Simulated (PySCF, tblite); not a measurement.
# C₂H₂F₂: changes of charge, electronic excitations, EPR parameters

Wanted: changes of charge, electronic excitations, EPR parameters for C₂H₂F₂ (`C=C(F)F`).

Programs: tblite 0.8.0 and PySCF 2.14.0, with routines of our own; each step states its level. All values are computed. Atoms count from 0.

### Step 1. The starting structure

6 atoms, charge 0, multiplicity 1; geometry from: start built from the parent or by distance geometry.

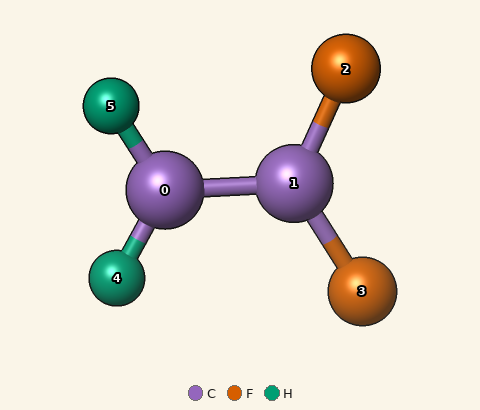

The starting geometry (carbon purple, fluorine orange, hydrogen teal).

### Step 2. Relaxing the molecule with GFN2-xTB

The job: settings as JSON, then the geometry in Å.

```
{"job": {"kind": "relax", "xc": "GFN2-xTB", "basis": "xTB"}, "charge": 0, "multiplicity": 1}
C      0.708700    -0.091000    -0.056600
C     -0.643400     0.093800     0.023800
F     -1.381300    -1.027700     0.114300
F     -1.160600     1.369900     0.057500
H      1.365300     0.745200    -0.095800
H      1.117600    -1.086100    -0.086400
```

Command:

```
> OMP_NUM_THREADS=1 python redox_run.py task.json out
```

The driver reads the jobs from task.json and runs them one after another.

Output:

```text
step      E/eV     max force
  0    -400.47895    3.323
  1    -400.62947    2.915
  2    -400.75592    1.145
  3    -400.83467    0.744
  4    -400.85316    0.432
  5    -400.86486    0.215
  6    -400.86624    0.153
  7    -400.86731    0.135
  8    -400.86825    0.118
  9    -400.86889    0.071
 10    -400.86908    0.033
 11    -400.86914    0.031
 12    -400.86922    0.035
 13    -400.86933    0.047
 14    -400.86942    0.038
 15    -400.86947    0.019
 16    -400.86949    0.013
 17    -400.86950    0.010
 18    -400.86950    0.006
```

Relaxation path:

| step | energy from step 0 (eV) | largest force (eV/Å) |
| --- | --- | --- |
| 0 | 0.0000 | 3.3233 |
| 1 | -0.1505 | 2.9153 |
| 2 | -0.2770 | 1.1453 |
| 3 | -0.3557 | 0.7442 |
| 4 | -0.3742 | 0.4321 |
| 5 | -0.3859 | 0.2152 |
| 6 | -0.3873 | 0.1525 |
| 7 | -0.3884 | 0.1350 |
| 8 | -0.3893 | 0.1175 |
| 9 | -0.3899 | 0.0715 |
| 10 | -0.3901 | 0.0328 |
| 11 | -0.3902 | 0.0313 |
| 12 | -0.3903 | 0.0350 |
| 13 | -0.3904 | 0.0472 |
| 14 | -0.3905 | 0.0383 |
| 15 | -0.3905 | 0.0188 |
| 16 | -0.3905 | 0.0128 |
| 17 | -0.3906 | 0.0105 |
| 18 | -0.3906 | 0.0064 |

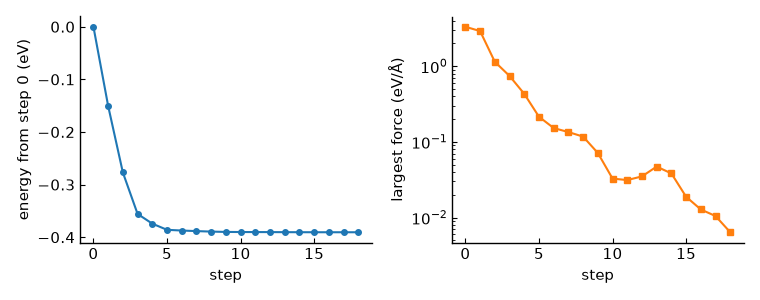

Energy and force, step by step.

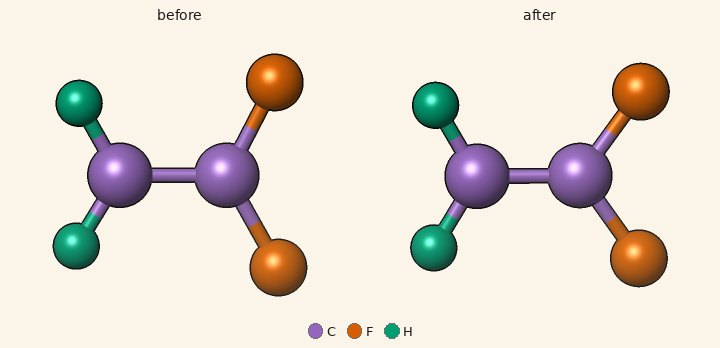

Before and after, at one scale.

Distances of close pairs at the start and the end, largest changes first:

| bond | before (Å) | after (Å) | change (Å) |
| --- | --- | --- | --- |
| C0–C1 | 1.367 | 1.312 | -0.055 |
| C1–F3 | 1.377 | 1.326 | -0.051 |
| C1–F2 | 1.346 | 1.326 | -0.019 |
| C0–H4 | 1.064 | 1.072 | +0.008 |
| C0–H5 | 1.076 | 1.072 | -0.004 |

The next job starts from the end point, and lists it.

### Step 3. Vibrational analysis with GFN2-xTB

The job: settings as JSON, then the geometry in Å.

```
{"job": {"kind": "ir", "xc": "GFN2-xTB", "basis": "xTB"}, "charge": 0, "multiplicity": 1}
C      0.724629    -0.090670    -0.057545
C     -0.573983     0.073621     0.032749
F     -1.467747    -0.903451     0.103415
F     -1.199537     1.242179     0.067715
H      1.376849     0.758846    -0.111125
H      1.146034    -1.076546    -0.078359
```

Output:

```text
mode    cm-1     km/mol
  1     386.5      0.60
  2     474.3     14.17
  3     535.3     35.27
  4     714.5      0.00
  5     852.0     46.42
  6     917.0     98.31
  7     921.9     12.17
  8    1200.6    287.52
  9    1342.1      1.31
 10    1772.1    262.86
 11    3152.8      4.77
 12    3197.7      0.62
ZPE 92.513  H(298)-E 105.226  G(298)-E 25.484 kJ/mol  S 267.46 J/(mol K)
```

Hardware: 1 thread of Intel Xeon at 2.70GHz, shared host.

The strongest bands and the atoms that carry them (share of the mass-weighted mode):

| cm⁻¹ | km/mol | atoms |
| --- | --- | --- |
| 474 | 14.2 | F2 39 %, F3 39 %, C0 11 % |
| 535 | 35.3 | C1 81 % |
| 852 | 46.4 | H5 40 %, H4 40 %, C0 20 % |
| 917 | 98.3 | F2 30 %, F3 30 %, C0 26 % |
| 922 | 12.2 | H5 28 %, H4 27 %, C0 24 % |
| 1201 | 287.5 | C1 68 %, F3 10 % |
| 1772 | 262.9 | C1 59 %, C0 36 % |
| 3153 | 4.8 | H4 48 %, H5 48 % |

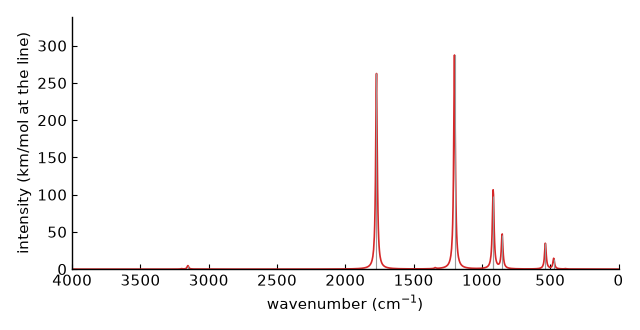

The infrared spectrum from these modes, unscaled. Lines are broadened to a width of 14 cm⁻¹ (Lorentzian).

### Step 4. Optimising the geometry at PBE0-D3(BJ)/def2-SVP

Settings changed since step 3:

```diff
@@ -1,2 +1,2 @@
-{"job": {"kind": "ir", "xc": "GFN2-xTB", "basis": "xTB"}, "charge": 0, "multiplicity": 1}
+{"job": {"xc": "PBE0", "basis": "def2-SVP", "d3": "d3bj", "grid": 1, "kind": "geom"}, "charge": 0, "multiplicity": 1}
 C      0.724629    -0.090670    -0.057545
```

Output:

```text
step   0  E = -276.57616339  max force = 0.029748
step   1  E = -276.57362003  max force = 0.017218
step   2  E = -276.57601100  max force = 0.014686
step   3  E = -276.57670699  max force = 0.008202
step   4  E = -276.57709833  max force = 0.002275
step   5  E = -276.57712403  max force = 0.000548
step   6  E = -276.57712614  max force = 0.000129
optimisation converged
```

Run time: 14 s. Hardware: 1 thread of Intel Xeon at 2.70GHz, shared host.

Relaxation path: (the energy doesn't fall at every step)

| step | energy from step 0 (eV) | largest force component (eV/Å) |
| --- | --- | --- |
| 0 | 0.0000 | 1.5297 |
| 1 | 0.0692 | 0.8854 |
| 2 | 0.0041 | 0.7552 |
| 3 | -0.0148 | 0.4218 |
| 4 | -0.0254 | 0.1170 |
| 5 | -0.0261 | 0.0282 |
| 6 | -0.0262 | 0.0066 |

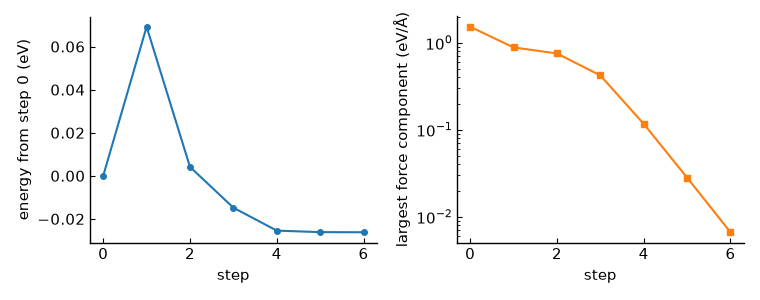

Energy and force, step by step.

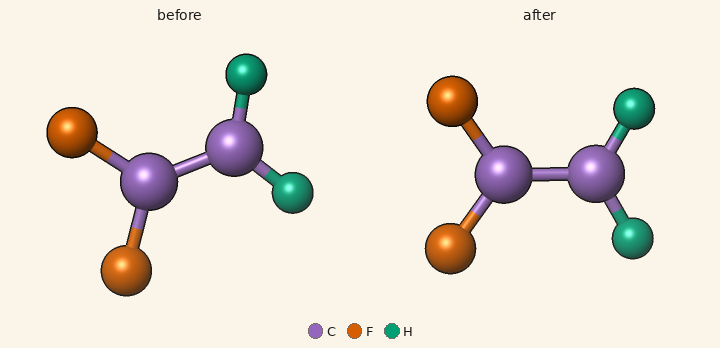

The geometry before (left) and after (right).

Close pairs (by a distance rule), those that changed most:

| bond | before (Å) | after (Å) | change (Å) |
| --- | --- | --- | --- |
| C0–H4 | 1.072 | 1.088 | +0.016 |
| C0–H5 | 1.072 | 1.088 | +0.016 |
| C1–F2 | 1.326 | 1.310 | -0.016 |
| C1–F3 | 1.326 | 1.311 | -0.015 |
| C0–C1 | 1.312 | 1.324 | +0.012 |

The final coordinates are the input of the step that follows.

| at the end point | value |
| --- | --- |
| point group (found at 0.08 Å tolerance) | C2v |
| rotational constants (GHz, main isotopes) | 11.087, 10.473, 5.386 |
| dipole moment (D) | 1.03 |

### Step 5. Harmonic vibrations (C₂H₂F₂): PBE0-D3(BJ)/def2-SVP

The job: settings as JSON, then the geometry in Å.

```
{"job": {"xc": "PBE0", "basis": "def2-SVP", "d3": "d3bj", "grid": 2, "kind": "hessian"}, "charge": 0, "multiplicity": 1}
C      0.641440    -0.352771    -0.050300
C     -0.515665     0.285766     0.027303
F     -1.691030    -0.291100     0.083247
F     -0.654008     1.588556     0.060130
H      1.568383     0.215830    -0.092157
H      0.656608    -1.440685    -0.071912
```

Output:

```text
coarse grid: 5584 points
cycle   1  E = -276.4568349141  dE =  5.646e-01  |g| = 6.694e-01  |ddm| = 2.514e+00
cycle   2  E = -276.3690920113  dE =  8.774e-02  |g| = 9.435e-01  |ddm| = 1.110e+00
cycle   3  E = -276.5400994533  dE = -1.710e-01  |g| = 7.113e-02  |ddm| = 6.972e-01
cycle   4  E = -276.5411605567  dE = -1.061e-03  |g| = 3.769e-02  |ddm| = 1.101e-01
cycle   5  E = -276.5414526157  dE = -2.921e-04  |g| = 7.623e-03  |ddm| = 3.374e-02
cycle   6  E = -276.5414656364  dE = -1.302e-05  |g| = 1.826e-03  |ddm| = 7.537e-03
cycle   7  E = -276.5414664460  dE = -8.095e-07  |g| = 1.460e-04  |ddm| = 1.458e-03
final grid: 56368 points
cycle   8  E = -276.5771327197  dE = -1.294e-05  |g| = 4.429e-03  |ddm| = 1.254e-02
cycle   9  E = -276.5771304066  dE =  2.313e-06  |g| = 5.819e-03  |ddm| = 7.541e-03
cycle  10  E = -276.5771370795  dE = -6.673e-06  |g| = 6.581e-04  |ddm| = 4.422e-03
cycle  11  E = -276.5771371665  dE = -8.697e-08  |g| = 1.197e-04  |ddm| = 6.968e-04
cycle  12  E = -276.5771371690  dE = -2.458e-09  |g| = 6.357e-05  |ddm| = 1.483e-04
cycle  13  E = -276.5771371700  dE = -9.961e-10  |g| = 6.322e-06  |ddm| = 5.708e-05
cycle  14  E = -276.5771371700  dE = -1.029e-11  |g| = 7.592e-07  |ddm| = 5.591e-06
converged SCF energy = -276.5771371700

mode    cm-1
  1     441.3
  2     567.5
  3     652.9
  4     721.6
  5     821.0
  6     955.2
  7     974.1
  8    1382.9
  9    1388.8
 10    1824.0
 11    3223.5
 12    3340.3
ZPE 97.455  H(298)-E 109.633  G(298)-E 30.763 kJ/mol  S 264.53 J/(mol K)
```

It took 46 s on 1 thread of Intel Xeon at 2.70GHz, shared host; peak memory 0.95 GiB.

Zero-point energy 97.45 kJ/mol (xTB gave 92.51).

### Step 6. Single point (C2H2F2): B3LYP-D3(BJ)/ma-def2-TZVP

Geometry: PBE0-D3(BJ)/def2-SVP.

The job: settings as JSON, then the geometry in Å.

```
{"job": {"kind": "sp", "xc": "B3LYP", "basis": "ma-def2-TZVP", "d3": "d3bj", "grid": 2}, "charge": 0, "multiplicity": 1}
C      0.641440    -0.352771    -0.050300
C     -0.515665     0.285766     0.027303
F     -1.691030    -0.291100     0.083247
F     -0.654008     1.588556     0.060130
H      1.568383     0.215830    -0.092157
H      0.656608    -1.440685    -0.071912
```

Output:

```text
coarse grid: 5584 points
cycle   1  E = -277.1090061495  dE =  5.898e-01  |g| = 7.143e-01  |ddm| = 1.804e+00
cycle   2  E = -276.9813894803  dE =  1.276e-01  |g| = 1.105e+00  |ddm| = 8.926e-01
cycle   3  E = -277.1952304956  dE = -2.138e-01  |g| = 8.721e-02  |ddm| = 5.699e-01
cycle   4  E = -277.1966737189  dE = -1.443e-03  |g| = 4.885e-02  |ddm| = 9.248e-02
cycle   5  E = -277.1971285379  dE = -4.548e-04  |g| = 1.349e-02  |ddm| = 3.154e-02
cycle   6  E = -277.1971640965  dE = -3.556e-05  |g| = 2.907e-03  |ddm| = 8.992e-03
cycle   7  E = -277.1971660421  dE = -1.946e-06  |g| = 1.904e-04  |ddm| = 1.885e-03
final grid: 56368 points
cycle   8  E = -277.1971316421  dE = -3.752e-05  |g| = 3.573e-03  |ddm| = 4.113e-02
cycle   9  E = -277.1971293453  dE =  2.297e-06  |g| = 4.947e-03  |ddm| = 4.365e-03
cycle  10  E = -277.1971339346  dE = -4.589e-06  |g| = 7.725e-04  |ddm| = 2.763e-03
cycle  11  E = -277.1971340375  dE = -1.029e-07  |g| = 2.085e-04  |ddm| = 5.635e-04
cycle  12  E = -277.1971340454  dE = -7.951e-09  |g| = 9.991e-05  |ddm| = 1.703e-04
converged SCF energy = -277.1971340454
```

It took 5.2 s on 1 thread of Intel Xeon at 2.70GHz, shared host.

### Step 7. Single point (C2H2F2+ (doublet)): B3LYP-D3(BJ)/ma-def2-TZVP

Geometry: PBE0-D3(BJ)/def2-SVP, that of another charge or spin state.

The job: settings as JSON, then the geometry in Å.

```
{"job": {"kind": "sp", "xc": "B3LYP", "basis": "ma-def2-TZVP", "d3": "d3bj", "grid": 2}, "charge": 1, "multiplicity": 2}
C      0.641440    -0.352771    -0.050300
C     -0.515665     0.285766     0.027303
F     -1.691030    -0.291100     0.083247
F     -0.654008     1.588556     0.060130
H      1.568383     0.215830    -0.092157
H      0.656608    -1.440685    -0.071912
```

Output:

```text
final grid: 56368 points
cycle   1  E = -276.7776422741  dE = -8.263e-03  |g| = 2.813e-01  |ddm| = 4.028e-01
cycle   2  E = -276.7600328336  dE =  1.761e-02  |g| = 3.643e-01  |ddm| = 3.701e-01
cycle   3  E = -276.8121021407  dE = -5.207e-02  |g| = 8.598e-02  |ddm| = 2.040e-01
cycle   4  E = -276.8140814214  dE = -1.979e-03  |g| = 5.987e-03  |ddm| = 3.681e-02
cycle   5  E = -276.8140916414  dE = -1.022e-05  |g| = 3.124e-03  |ddm| = 4.739e-03
cycle   6  E = -276.8140964962  dE = -4.855e-06  |g| = 7.240e-04  |ddm| = 2.433e-03
cycle   7  E = -276.8140968369  dE = -3.407e-07  |g| = 1.582e-04  |ddm| = 7.577e-04
cycle   8  E = -276.8140968592  dE = -2.229e-08  |g| = 3.228e-05  |ddm| = 2.293e-04
cycle   9  E = -276.8140968595  dE = -2.679e-10  |g| = 3.463e-05  |ddm| = 4.061e-05
converged SCF energy = -276.8140968595
```

It took 8.6 s on 1 thread of Intel Xeon at 2.70GHz, shared host.

### Step 8. Relaxing the molecule with GFN2-xTB

This step treats C2H2F2+ (doublet), labelled `[CH2]C(F)=[F+]` (the label fixes atoms and charge, not where charge and spin sit).

The job: settings as JSON, then the geometry in Å.

```
{"job": {"kind": "relax", "xc": "GFN2-xTB", "basis": "xTB"}, "charge": 1, "multiplicity": 2}
C      0.657700    -0.358900    -0.055600
C     -0.526400     0.294400     0.004300
F     -1.673600    -0.298700     0.086400
F     -0.656500     1.603200     0.039500
H      1.565200     0.212000    -0.080800
H      0.645600    -1.442400    -0.080700
```

Output:

```text
step      E/eV     max force
  0    -384.70408    2.759
  1    -384.76218    0.908
  2    -384.77410    0.196
  3    -384.77616    0.150
  4    -384.77971    0.152
  5    -384.78070    0.111
  6    -384.78144    0.060
  7    -384.78166    0.046
  8    -384.78176    0.034
  9    -384.78180    0.023
 10    -384.78183    0.013
 11    -384.78184    0.009
```

Hardware: 1 thread of Intel Xeon at 2.70GHz, shared host.

Step by step:

| step | energy from step 0 (eV) | largest force (eV/Å) |
| --- | --- | --- |
| 0 | 0.0000 | 2.7590 |
| 1 | -0.0581 | 0.9077 |
| 2 | -0.0700 | 0.1958 |
| 3 | -0.0721 | 0.1497 |
| 4 | -0.0756 | 0.1515 |
| 5 | -0.0766 | 0.1106 |
| 6 | -0.0774 | 0.0602 |
| 7 | -0.0776 | 0.0460 |
| 8 | -0.0777 | 0.0336 |
| 9 | -0.0777 | 0.0229 |
| 10 | -0.0778 | 0.0126 |
| 11 | -0.0778 | 0.0091 |

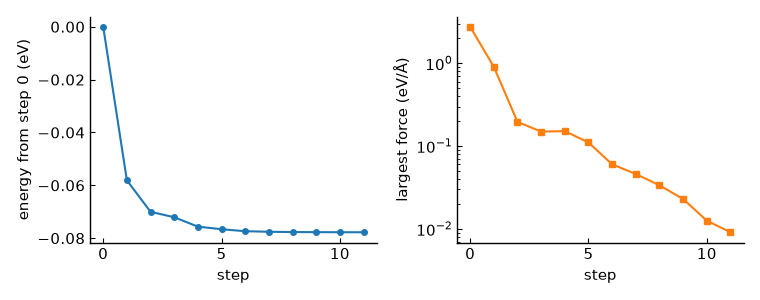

Energy and largest force along the relaxation.

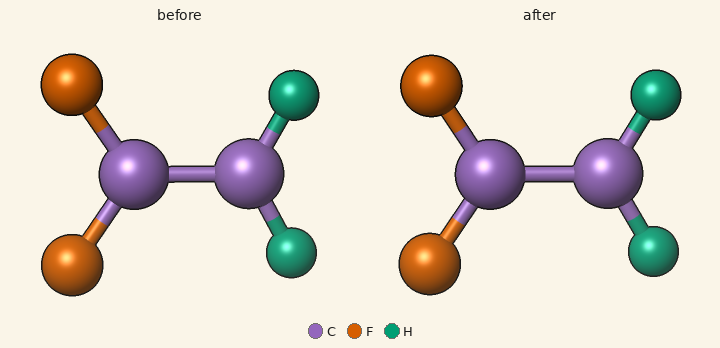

Before and after, at one scale.

Close pairs (by a distance rule), those that changed most:

| bond | before (Å) | after (Å) | change (Å) |
| --- | --- | --- | --- |
| C1–F3 | 1.316 | 1.276 | -0.039 |
| C0–C1 | 1.354 | 1.389 | +0.035 |
| C0–H4 | 1.072 | 1.090 | +0.018 |
| C1–F2 | 1.294 | 1.277 | -0.017 |
| C0–H5 | 1.084 | 1.090 | +0.006 |

The end geometry stands in the next job.

### Step 9. Infrared spectrum with GFN2-xTB

The job: settings as JSON, then the geometry in Å.

```
{"job": {"kind": "ir", "xc": "GFN2-xTB", "basis": "xTB"}, "charge": 1, "multiplicity": 2}
C      0.653074    -0.357285    -0.054274
C     -0.560318     0.313792     0.019986
F     -1.688192    -0.281172     0.080176
F     -0.663342     1.585933     0.036607
H      1.592208     0.195039    -0.087088
H      0.678543    -1.446730    -0.082245
```

Output:

```text
mode    cm-1     km/mol
  1     299.4      0.09
  2     380.7      0.86
  3     509.9     34.94
  4     519.6      8.00
  5     878.3     72.87
  6     896.5      0.18
  7     952.5     65.18
  8    1255.5     21.35
  9    1348.0    249.79
 10    1473.0    139.48
 11    2971.4    139.06
 12    3008.0    128.36
ZPE 86.686  H(298)-E 100.178  G(298)-E 17.402 kJ/mol  S 277.63 J/(mol K)
```

The strongest bands and the atoms that carry them (share of the mass-weighted mode):

| cm⁻¹ | km/mol | atoms |
| --- | --- | --- |
| 510 | 34.9 | F2 37 %, F3 36 %, C0 14 %, C1 11 % |
| 878 | 72.9 | H5 35 %, H4 35 %, C0 26 % |
| 952 | 65.2 | C0 30 %, F3 29 %, F2 28 % |
| 1256 | 21.4 | H5 42 %, H4 42 % |
| 1348 | 249.8 | C1 71 %, F2 13 %, F3 13 % |
| 1473 | 139.5 | C1 64 %, C0 26 % |
| 2971 | 139.1 | H5 48 %, H4 47 % |
| 3008 | 128.4 | H4 45 %, H5 44 %, C0 11 % |

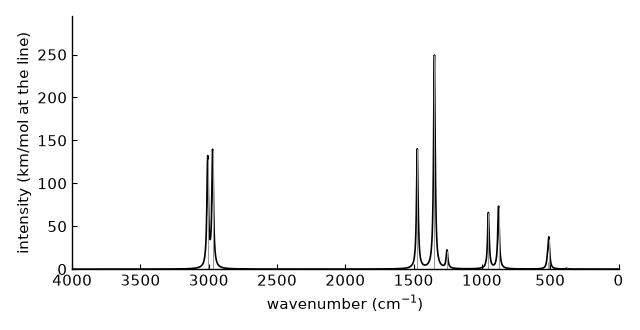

The infrared spectrum from these modes, unscaled. Lines are broadened to a width of 14 cm⁻¹ (Lorentzian).

### Step 10. Geometry optimisation at PBE0-D3(BJ)/def2-SVP

This step treats C₂H₂F₂+ (doublet), labelled `[CH2]C(F)=[F+]` (the label fixes atoms and charge, not where charge and spin sit).

Settings changed since step 9:

```diff
@@ -1,2 +1,2 @@
-{"job": {"kind": "ir", "xc": "GFN2-xTB", "basis": "xTB"}, "charge": 1, "multiplicity": 2}
+{"job": {"xc": "PBE0", "basis": "def2-SVP", "d3": "d3bj", "grid": 1, "kind": "geom"}, "charge": 1, "multiplicity": 2}
 C      0.653074    -0.357285    -0.054274
```

Output:

```text
step   0  E = -276.20916476  max force = 0.048049
step   1  E = -276.21101817  max force = 0.015454
step   2  E = -276.21121364  max force = 0.003496
step   3  E = -276.21120362  max force = 0.003316
step   4  E = -276.21125206  max force = 0.000468
step   5  E = -276.21125256  max force = 0.000163
optimisation converged
```

Run time: 18 s. Hardware: 1 thread of Intel Xeon at 2.70GHz, shared host.

Step by step:

| step | energy from step 0 (eV) | largest force component (eV/Å) |
| --- | --- | --- |
| 0 | 0.0000 | 2.4708 |
| 1 | -0.0504 | 0.7947 |
| 2 | -0.0558 | 0.1798 |
| 3 | -0.0555 | 0.1705 |
| 4 | -0.0568 | 0.0241 |
| 5 | -0.0568 | 0.0084 |

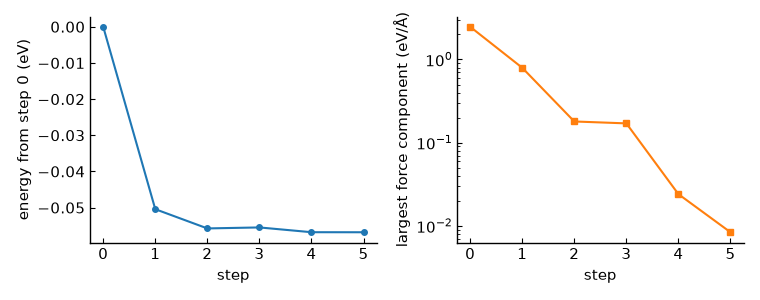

Energy and largest force along the relaxation.

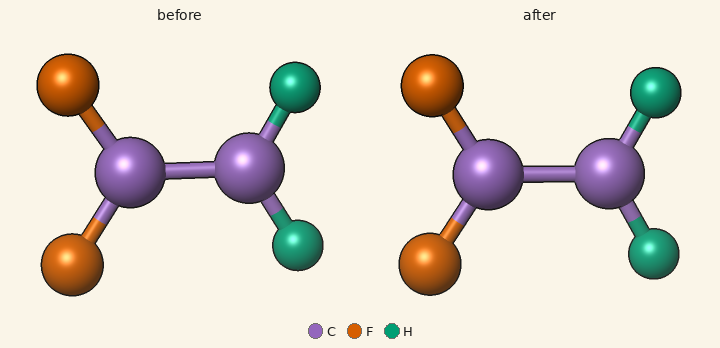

Before and after, at one scale.

Close pairs (by a distance rule), those that changed most:

| bond | before (Å) | after (Å) | change (Å) |
| --- | --- | --- | --- |
| C0–C1 | 1.389 | 1.414 | +0.026 |
| C1–F2 | 1.277 | 1.253 | -0.024 |
| C1–F3 | 1.276 | 1.253 | -0.024 |
| C0–H4 | 1.090 | 1.096 | +0.006 |
| C0–H5 | 1.090 | 1.096 | +0.006 |

The final coordinates are the input of the step that follows.

| at the end point | value |
| --- | --- |
| point group (found at 0.08 Å tolerance) | C2v |
| rotational constants (GHz, main isotopes) | 11.357, 10.461, 5.445 |
| ⟨S²⟩ | 0.752 |

[end of part 1 of 4]
